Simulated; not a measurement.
## Geometry relaxation, with input and output: C3HF4

- system: C3HF4, multiplicity 2
- method: B3LYP/def2-SVP, UKS

Figures and captions count atoms from 1; the log counts them from 0 in places.

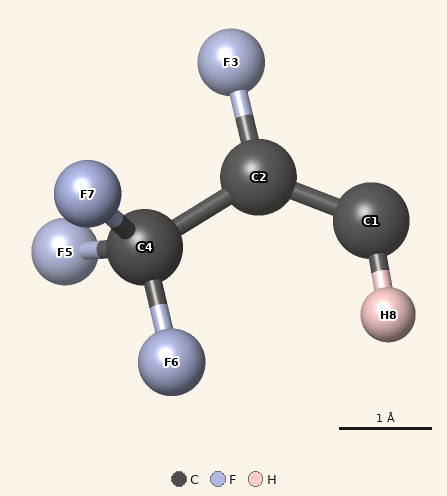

**Figure 1.** The starting structure (ball-and-stick view, seen at a tilt; atoms are numbered from 1 in the order of the input). Bond lengths as drawn: C–C 1.32 to 1.51 Å, C–F 1.33 to 1.34 Å and C–H 1.08 Å.

**Input**
```yaml
crystal:
  periodic: [false, false, false]
  atoms:
    - {symbol: C, position_ang: [0.141300, -0.942200, 1.073600]}
    - {symbol: C, position_ang: [-0.034700, -0.525700, -0.161700]}
    - {symbol: F, position_ang: [-0.225800, -1.353100, -1.186000]}
    - {symbol: C, position_ang: [-0.050500, 0.909300, -0.615200]}
    - {symbol: F, position_ang: [-1.218900, 1.216800, -1.184200]}
    - {symbol: F, position_ang: [0.143300, 1.739700, 0.407600]}
    - {symbol: F, position_ang: [0.905600, 1.134000, -1.519800]}
    - {symbol: H, position_ang: [0.292200, -0.225700, 1.866800]}
basis:
  gaussian: {orbitals: def2-SVP}
hamiltonian: {xc: {name: B3LYP}}
magnetization: {spin_polarized: true, initial_magnetization: 1}
relax: {}
```

Machine: 1 thread of Arm Neoverse V1, 24 GiB of memory available, shared host.

Command:
```bash
dft run in.yaml --threads 1 --pin off --max-ram 3480MiB --events-out events.jsonl --progress --plain --runs-dir runs
```

**Log**
```
The last accepted step is kept in runs//last_step.txt (removed where the run ends without a failure and the disk answers)
Functional definition: B3LYP
  name "B3LYP"
  parameter a0 = 0.2
  parameter ax = 0.72
  parameter ac = 0.81
  exchange = (1 - a0 - ax)*slater_x + ax*b88_x + a0*exact_x
  correlation = (1 - ac)*vwn_rpa_c + ac*lyp_c
1119 factors; integrals over basis functions are off by at most 2.8e-4 eV
mean field evaluation 1: about -13976.4337 eV, gradient 3.3e1 eV
mean field evaluation 2: about -13973.4624 eV, gradient 4.4e1 eV
mean field evaluation 4: about -13980.4632 eV, gradient 2.3e0 eV
mean field evaluation 8: about -13980.5485 eV, gradient 1.5e-1 eV
mean field evaluation 16: about -13980.5492 eV, gradient 9.4e-4 eV
mean field -13980.54923960 eV, -513.7757081988 hartree, gradient 4.3e-5 eV, S^2 0.762421; 0 other end points of the search recorded, 0 dependent functions left out
the calculation of the forces begins
reference -13980.54939529 eV, -513.7757139201 hartree; 28, 27 occupied and 75, 76 virtual orbitals, 1119 factors
relax step   1: F+E_penalty+E_count = -13980.54923960 eV  Δ(F+E_penalty+E_count) = +0.000e0 eV  max|allowed force component| = 1.102e0 eV/Å  Δτ_max = 0.0000 Å  (35 SCF iters, accepted)
these checks for a lower state are left out or cut short: starts, cluster_reference, orbital_swaps, neighbouring_geometries, increment
1119 factors; integrals over basis functions are off by at most 3.1e-4 eV
mean field -13980.63651602 eV, -513.7789155481 hartree, gradient 2.6e-5 eV, S^2 0.762171; 0 other end points of the search recorded, 0 dependent functions left out
the calculation of the forces begins
reference -13980.63667325 eV, -513.7789213259 hartree; 28, 27 occupied and 75, 76 virtual orbitals, 1119 factors
relax step   2: F+E_penalty+E_count = -13980.63651602 eV  Δ(F+E_penalty+E_count) = -8.728e-2 eV  max|allowed force component| = 9.503e-1 eV/Å  Δτ_max = 0.0799 Å  (37 SCF iters, accepted)
these checks for a lower state are left out or cut short: starts, cluster_reference, orbital_swaps, neighbouring_geometries, increment
1119 factors; integrals over basis functions are off by at most 3.2e-4 eV
mean field evaluation 32: about -13980.6898 eV, gradient 1.5e-4 eV
mean field -13980.68977217 eV, -513.7808726754 hartree, gradient 2.1e-5 eV, S^2 0.761286; 0 other end points of the search recorded, 0 dependent functions left out
the calculation of the forces begins
reference -13980.68993086 eV, -513.7808785073 hartree; 28, 27 occupied and 75, 76 virtual orbitals, 1119 factors
relax step   3: F+E_penalty+E_count = -13980.68977217 eV  Δ(F+E_penalty+E_count) = -5.326e-2 eV  max|allowed force component| = 4.394e-1 eV/Å  Δτ_max = 0.1379 Å  (37 SCF iters, accepted)
these checks for a lower state are left out or cut short: starts, cluster_reference, orbital_swaps, neighbouring_geometries, increment
1119 factors; integrals over basis functions are off by at most 2.9e-4 eV
mean field -13980.67927117 eV, -513.7804867708 hartree, gradient 2.2e-5 eV, S^2 0.761007; 0 other end points of the search recorded, 0 dependent functions left out
the calculation of the forces begins
reference -13980.67943084 eV, -513.7804926383 hartree; 28, 27 occupied and 75, 76 virtual orbitals, 1119 factors
relax step   4: F+E_penalty+E_count = -13980.67927117 eV  Δ(F+E_penalty+E_count) = +1.050e-2 eV  max|allowed force component| = 9.158e-1 eV/Å  Δτ_max = 0.0551 Å  (37 SCF iters, rejected (line search))
these checks for a lower state are left out or cut short: starts, cluster_reference, orbital_swaps, neighbouring_geometries, increment
1119 factors; integrals over basis functions are off by at most 3.1e-4 eV
mean field -13980.69751216 eV, -513.7811571147 hartree, gradient 2.4e-5 eV, S^2 0.761053; 0 other end points of the search recorded, 0 dependent functions left out
the calculation of the forces begins
reference -13980.69767112 eV, -513.7811629563 hartree; 28, 27 occupied and 75, 76 virtual orbitals, 1119 factors
relax step   5: F+E_penalty+E_count = -13980.69751216 eV  Δ(F+E_penalty+E_count) = -7.740e-3 eV  max|allowed force component| = 6.212e-2 eV/Å  Δτ_max = 0.0275 Å  (39 SCF iters, accepted)
these checks for a lower state are left out or cut short: starts, cluster_reference, orbital_swaps, neighbouring_geometries, increment
1119 factors; integrals over basis functions are off by at most 3.0e-4 eV
mean field -13980.69867186 eV, -513.7811997328 hartree, gradient 1.8e-5 eV, S^2 0.761031; 0 other end points of the search recorded, 0 dependent functions left out
the calculation of the forces begins
reference -13980.69883143 eV, -513.7812055970 hartree; 28, 27 occupied and 75, 76 virtual orbitals, 1119 factors
relax step   6: F+E_penalty+E_count = -13980.69867186 eV  Δ(F+E_penalty+E_count) = -1.160e-3 eV  max|allowed force component| = 2.717e-2 eV/Å  Δτ_max = 0.0265 Å  (39 SCF iters, accepted)
these checks for a lower state are left out or cut short: starts, cluster_reference, orbital_swaps, neighbouring_geometries, increment
1119 factors; integrals over basis functions are off by at most 3.0e-4 eV
mean field -13980.69879282 eV, -513.7812041783 hartree, gradient 1.3e-5 eV, S^2 0.760966; 0 other end points of the search recorded, 0 dependent functions left out
the calculation of the forces begins
reference -13980.69895271 eV, -513.7812100539 hartree; 28, 27 occupied and 75, 76 virtual orbitals, 1119 factors
relax step   7: F+E_penalty+E_count = -13980.69879282 eV  Δ(F+E_penalty+E_count) = -1.210e-4 eV  max|allowed force component| = 4.006e-2 eV/Å  Δτ_max = 0.0128 Å  (33 SCF iters, accepted)
these checks for a lower state are left out or cut short: starts, cluster_reference, orbital_swaps, neighbouring_geometries, increment
1119 factors; integrals over basis functions are off by at most 3.0e-4 eV
mean field evaluation 64: about -13980.6988 eV, gradient 9.7e-2 eV
mean field -13980.69882173 eV, -513.7812052407 hartree, gradient 8.2e-5 eV, S^2 0.760986; 0 other end points of the search recorded, 0 dependent functions left out
the calculation of the forces begins
reference -13980.69898160 eV, -513.7812111157 hartree; 28, 27 occupied and 75, 76 virtual orbitals, 1119 factors
relax step   8: F+E_penalty+E_count = -13980.69882173 eV  Δ(F+E_penalty+E_count) = -2.891e-5 eV  max|allowed force component| = 7.662e-3 eV/Å  Δτ_max = 0.0009 Å  (26 SCF iters, accepted)
```

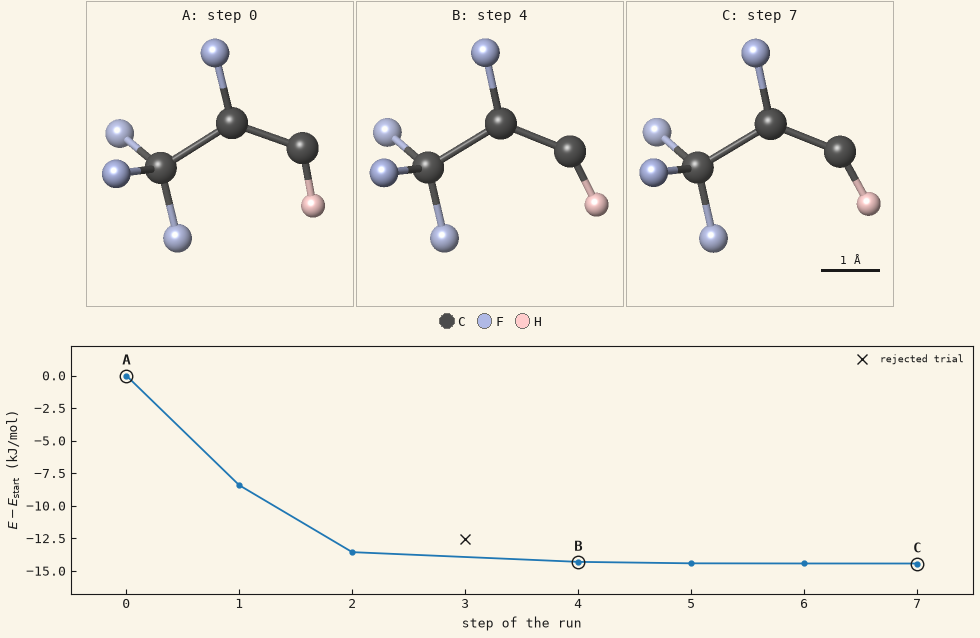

**Figure 2.** Frames of the relaxation (ball-and-stick view, seen at a tilt) above the curves, on which the letters mark them (the first geometry is step 0 here and step 1 in the log).

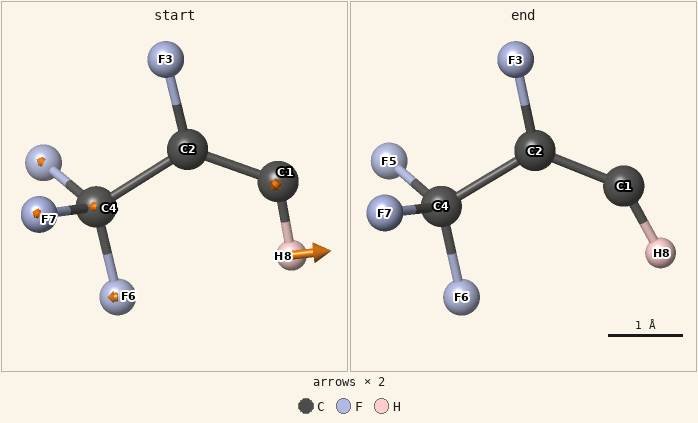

**Figure 3.** Before (left) and after (right) the relaxation, at one scale (ball-and-stick view, seen at a tilt). The orange arrows give the displacements, magnified 2 times. H8 moves most after the best rigid fit: 0.28 Å. By element the largest moves are H 0.28 Å, C 0.08 Å, F 0.07 Å. Distances before and after: C2–C4 1.505 → 1.519 Å, C2–F3 1.331 → 1.337 Å, C1–H8 1.079 → 1.085 Å. Among the angles that change: C2–C1–H8 119.9° → 140.1°. After 7 geometry steps the energy has fallen by 14.4 kJ/mol. The largest force component goes from 1.1 to 0.0077 eV/Å. The line search rejected the trial step at point 3 (counted from 0) and went back. (Atoms are counted from 1 in the order of the input.)

```
1119 factors; integrals over basis functions are off by at most 3.0e-4 eV
mean field -13980.69882173 eV, -513.7812052407 hartree, gradient 8.2e-5 eV, S^2 0.760986; 1 other end points of the search recorded, 0 dependent functions left out
the calculation of the forces begins
reference -13980.69898160 eV, -513.7812111157 hartree; 28, 27 occupied and 75, 76 virtual orbitals, 1119 factors
Total energy: -13980.69898160 eV, -513.7812111157 hartree
Atom 0 at     0.145780    -0.861580     1.079057 Å, force     0.000362    -0.001174     0.002103 eV/Å
Atom 1 at    -0.035247    -0.498876    -0.169110 Å, force    -0.001101     0.001699    -0.005639 eV/Å
Atom 2 at    -0.225717    -1.359743    -1.174777 Å, force     0.000407     0.001189     0.002394 eV/Å
Atom 3 at    -0.056558     0.937969    -0.660205 Å, force     0.000163     0.007662    -0.001355 eV/Å
Atom 4 at    -1.230276     1.226609    -1.235354 Å, force    -0.002964    -0.003692    -0.000364 eV/Å
Atom 5 at     0.135655     1.788075     0.354910 Å, force     0.000518    -0.002457     0.004408 eV/Å
Atom 6 at     0.903380     1.143813    -1.570063 Å, force     0.002575    -0.003746    -0.001231 eV/Å
Atom 7 at     0.315483    -0.423168     2.056643 Å, force     0.000040     0.000521    -0.000316 eV/Å
Dipole moment:     0.054672    -0.035356     0.358431 e Å
```

**Trajectory as extended XYZ (Å, eV, eV/Å), 8 frames, from step=1 to step=8**
```
8
Properties=species:S:1:pos:R:3:forces:R:3 step=1 energy=-13980.54924
C     0.1413   -0.9422    1.0736    0.0078   1.1023  -0.2254
C    -0.0347   -0.5257   -0.1617   -0.0965  -1.0898  -0.3473
F    -0.2258   -1.3531   -1.1860   -0.0631  -0.1149  -0.3754
C    -0.0505    0.9093   -0.6152   -0.0062   0.2968  -0.0822
F    -1.2189    1.2168   -1.1842   -0.1952  -0.0375  -0.0717
F     0.1433    1.7397    0.4076    0.0583   0.1999   0.3194
F     0.9056    1.1340   -1.5198    0.1645  -0.0498  -0.1308
H     0.2922   -0.2257    1.8668    0.1303  -0.3069   0.9135
8
Properties=species:S:1:pos:R:3:forces:R:3 step=2 energy=-13980.63652
C     0.1424   -0.9193    1.0746    0.0125   0.9503  -0.1572
C    -0.0364   -0.5252   -0.1724   -0.0214  -0.6652   0.0272
F    -0.2281   -1.3567   -1.1988   -0.0101  -0.0091  -0.0601
C    -0.0521    0.9171   -0.6270   -0.0080   0.0882  -0.0538
F    -1.2239    1.2181   -1.1970   -0.0688   0.0164  -0.0248
F     0.1423    1.7494    0.3995    0.0180   0.0644   0.0985
F     0.9067    1.1351   -1.5333    0.0616   0.0123  -0.0465
H     0.3015   -0.2654    1.9355    0.0161  -0.4571   0.2167
8
Properties=species:S:1:pos:R:3:forces:R:3 step=3 energy=-13980.68977
C     0.1442   -0.8773    1.0748    0.0666   0.3710   0.3340
C    -0.0369   -0.5158   -0.1772    0.0130   0.0546   0.0752
F    -0.2276   -1.3631   -1.1917    0.0042  -0.0285   0.0343
C    -0.0554    0.9293   -0.6510   -0.0006   0.0147  -0.0083
F    -1.2294    1.2278   -1.2223    0.0333  -0.0196   0.0108
F     0.1387    1.7692    0.3737   -0.0059  -0.0365  -0.0273
F     0.9054    1.1447   -1.5588   -0.0293  -0.0169   0.0208
H     0.3133   -0.3616    2.0335   -0.0813  -0.3388  -0.4394
8
Properties=species:S:1:pos:R:3:forces:R:3 step=4 energy=-13980.67927 accepted=F
C     0.1458   -0.8731    1.0818   -0.1449  -0.2565  -0.8568
C    -0.0338   -0.4914   -0.1608   -0.0061  -0.3060   0.0064
F    -0.2255   -1.3370   -1.1823    0.0142   0.0166   0.0943
C    -0.0544    0.9400   -0.6472   -0.0176  -0.1534  -0.0644
F    -1.2297    1.2040   -1.2249   -0.1174   0.1647  -0.0746
F     0.1361    1.8056    0.3499    0.0147   0.0326   0.0865
F     0.9036    1.1211   -1.5605    0.1005   0.1545  -0.1072
H     0.3102   -0.4160    2.0250    0.1565   0.3475   0.9158
8
Properties=species:S:1:pos:R:3:forces:R:3 step=5 energy=-13980.69751
C     0.1450   -0.8663    1.0767    0.0048   0.0488   0.0182
C    -0.0360   -0.5073   -0.1732   -0.0034   0.0070  -0.0195
F    -0.2263   -1.3623   -1.1829    0.0039  -0.0100   0.0278
C    -0.0559    0.9326   -0.6548   -0.0007  -0.0006  -0.0060
F    -1.2299    1.2269   -1.2267    0.0086  -0.0017  -0.0081
F     0.1377    1.7745    0.3668    0.0012   0.0193   0.0043
F     0.9047    1.1439   -1.5628   -0.0105  -0.0007  -0.0049
H     0.3131   -0.3887    2.0379   -0.0040  -0.0621  -0.0117
8
Properties=species:S:1:pos:R:3:forces:R:3 step=6 energy=-13980.69867
C     0.1454   -0.8640    1.0784   -0.0035   0.0175  -0.0272
C    -0.0355   -0.5017   -0.1705    0.0051   0.0077   0.0256
F    -0.2254   -1.3609   -1.1768   -0.0015  -0.0036  -0.0057
C    -0.0562    0.9366   -0.6579   -0.0025   0.0026  -0.0146
F    -1.2299    1.2266   -1.2324   -0.0064  -0.0009   0.0023
F     0.1367    1.7852    0.3585   -0.0006  -0.0115  -0.0008
F     0.9032    1.1437   -1.5681    0.0067  -0.0017   0.0009
H     0.3143   -0.4124    2.0499    0.0027  -0.0101   0.0196
8
Properties=species:S:1:pos:R:3:forces:R:3 step=7 energy=-13980.69879
C     0.1458   -0.8614    1.0791    0.0019  -0.0045   0.0146
C    -0.0352   -0.4987   -0.1689   -0.0049   0.0113  -0.0330
F    -0.2258   -1.3591   -1.1753    0.0022   0.0019   0.0132
C    -0.0566    0.9385   -0.6606    0.0025  -0.0401   0.0253
F    -1.2307    1.2260   -1.2352    0.0000   0.0087  -0.0082
F     0.1356    1.7875    0.3551    0.0007   0.0153   0.0012
F     0.9038    1.1432   -1.5700   -0.0017   0.0090  -0.0079
H     0.3155   -0.4231    2.0569   -0.0006  -0.0016  -0.0051
8
Properties=species:S:1:pos:R:3:forces:R:3 step=8 energy=-13980.69882
C     0.1458   -0.8616    1.0791    0.0004  -0.0012   0.0021
C    -0.0352   -0.4989   -0.1691   -0.0011   0.0017  -0.0056
F    -0.2257   -1.3597   -1.1748    0.0004   0.0012   0.0024
C    -0.0566    0.9380   -0.6602    0.0002   0.0077  -0.0014
F    -1.2303    1.2266   -1.2354   -0.0030  -0.0037  -0.0004
F     0.1357    1.7881    0.3549    0.0005  -0.0025   0.0044
F     0.9034    1.1438   -1.5701    0.0026  -0.0037  -0.0012
H     0.3155   -0.4232    2.0566    0.0000   0.0005  -0.0003
```

**Summary**

| quantity | value |
| --- | --- |
| outcome | converged |
| total energy | −513.781211 hartree |
| basis functions | 103 |
| largest force | 0.008 eV/Å |
| ⟨S²⟩ | 0.761 |
| SCF solution under orbital rotations | stable |
| dipole moment | 1.75 D |
| wall time | 69 s |
| peak memory | 0.32 GiB |
